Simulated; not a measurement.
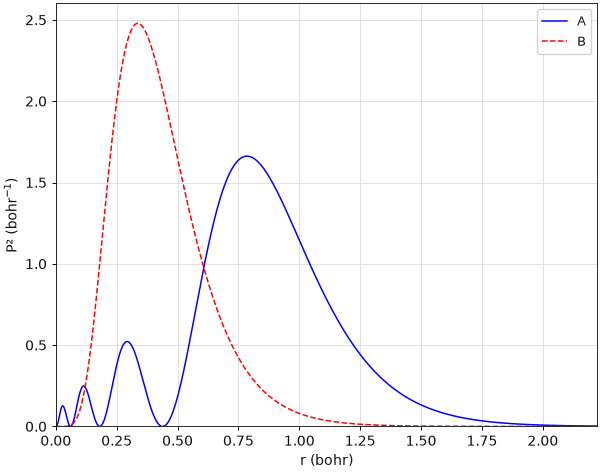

System: Po⁶⁺ (Z = 84, 78 electrons), configuration [Xe] 4f14 5d10. All numbers are computed, not measured: Dirac Kohn-Sham, LDA (Slater exchange, Perdew-Wang correlation), spin-unpolarised, spherical densities, point nucleus (the in-house radial solver).

The plot shows the radial probability densities P² (large components) of 5p1/2 and 4f7/2.

Question: Which curve belongs to which orbital?

Answer: A is 5p1/2; B is 4f7/2. 4f7/2: outer maximum at 0.336 bohr, ⟨r⟩ = 0.432 bohr, 0 nodes, eigenvalue −240.5 eV; 5p1/2: outer maximum at 0.785 bohr, ⟨r⟩ = 0.855 bohr, 3 nodes, eigenvalue −195.8 eV.

Time and hardware: the run behind this needed 0.19 s of wall time on one thread (processor not recorded).
